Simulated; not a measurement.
# Sc3S: one candidate structure

Where does Sc3S go from the start given, Ni3Sn (D0_19) type (P6_3/mmc, No. 194)?

Program: an electronic-structure code. Level of theory: DFT PBE, scalar-relativistic, plane waves, PAW. These are calculated values, not measurements.

### 1 Starting point

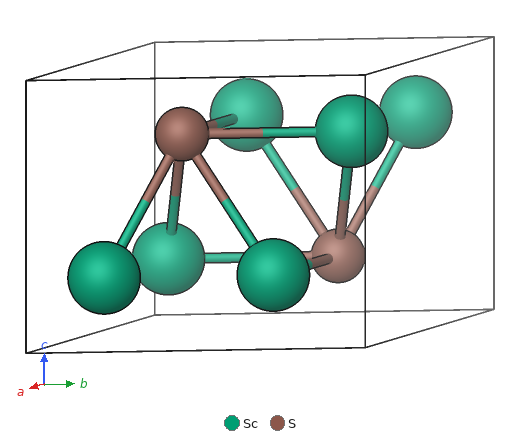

The starting structure, seen slightly off an axis (scandium teal, sulfur brown).

Structure file:

```
Sc S
1.0
     6.13105    0.00000    0.00000
    -3.06553    5.30965    0.00000
     0.00000    0.00000    4.92112
Sc S
6 2
Direct
  0.83300 0.66600 0.25000
  0.16700 0.83300 0.75000
  0.33400 0.16700 0.25000
  0.16700 0.33400 0.75000
  0.83300 0.16700 0.25000
  0.66600 0.83300 0.75000
  0.33333 0.66667 0.25000
  0.66667 0.33333 0.75000
```

### 2 Probe: one point at the start

File input.yaml:

```yaml
crystal:
  lattice:
    - [6.1310533974, 0.0, 0.0]
    - [-3.0655266987, 5.3096479941, 0.0]
    - [0.0, 0.0, 4.9211163259]
  atoms:
    - { symbol: Sc, position: [0.833, 0.666, 0.25] }
    - { symbol: Sc, position: [0.167, 0.833, 0.75] }
    - { symbol: Sc, position: [0.334, 0.167, 0.25] }
    - { symbol: Sc, position: [0.167, 0.334, 0.75] }
    - { symbol: Sc, position: [0.833, 0.167, 0.25] }
    - { symbol: Sc, position: [0.666, 0.833, 0.75] }
    - { symbol: S, position: [0.3333333333, 0.6666666667, 0.25] }
    - { symbol: S, position: [0.6666666667, 0.3333333333, 0.75] }
basis:
  ecutwfc: 420
kpoints:
  mp_grid: { grid: [3, 3, 4] }
hamiltonian:
  xc: pbe
scf:
  occupations: { method: gaussian, width: 0.1 }
  lower_state_search: "off"
output:
  forces: true
  stress: true
  eigenvalues: true
```

On the command line:

```console
dft run input.yaml --threads 1 --pin off --max-ram 2560MiB --backend cpu --events-out ev --progress --plain --runs-dir out
```

Standard output, cut to the lines that bear on the results:

```text
Warning: RAYON_NUM_THREADS=1 ignored (pool sized by the plan → 1); use --threads N
[...]
Pseudopotentials: kind: paw
Pseudopotential: Sc, paw, valence charge 11, recommended cutoff 420 eV (normal), Sc.paw
Pseudopotential: S, paw, valence charge 6, recommended cutoff 420 eV (normal), S.paw
Functional definition: PBE
[...]
Crystal: 8 atoms, lattice volume = 160.201 Å³
Basis set: ecut = 420 eV, 3143 PW (Γ), exchange–correlation on 90×90×72 points (8 copies of the dense FFT grid, shifted against one another)
Bands: 47, of which v1, the nominal top of the filled ones, is band 39 counted from 1 (38 counted from 0)
Symmetry: 24 space group operations
Space group: P63/mmc (ITA 194), of the structure as read, at distance tolerance 5.4e-5 Å
[...]
Entropy (-TS):   -0.057160 eV (-7.145 meV/atom)
Fermi energy:    11.303505 eV
[...]
--- Forces (eV/Å), atoms counted from 1 ---
  atom   1  Sc    -0.00000000    -0.48742974     0.00000000
  atom   2  Sc     0.42212654    -0.24371487     0.00000000
  atom   3  Sc     0.42212654     0.24371487     0.00000000
  atom   4  Sc     0.00000000     0.48742974     0.00000000
  atom   5  Sc    -0.42212654     0.24371487     0.00000000
  atom   6  Sc    -0.42212654    -0.24371487     0.00000000
  atom   7  S      0.00000000     0.00000000     0.00000000
  atom   8  S     -0.00000000    -0.00000000     0.00000000
[...]
--- Stress (GPa, compression-positive) ---
       -1.612515       0.000000       0.000000
       -0.000000      -1.612515       0.000000
        0.000000       0.000000      -2.133505
  P = ⅓ Tr σ = -1.7862 GPa (-17.862 kbar)
--- Band table (eV; the first three rows and the last of 9) ---
[...]
```

It took 4.2 s on 1 thread of Arm Neoverse V2, shared host; peak memory 0.41 GiB.

Read-out: pressure -1.8 GPa, largest force 0.49 eV/Å, gap on this mesh none (metal). With stress or forces this large, a rough relaxation on a coarse mesh goes ahead of the careful one.

(Continued in part 2 of 3.)
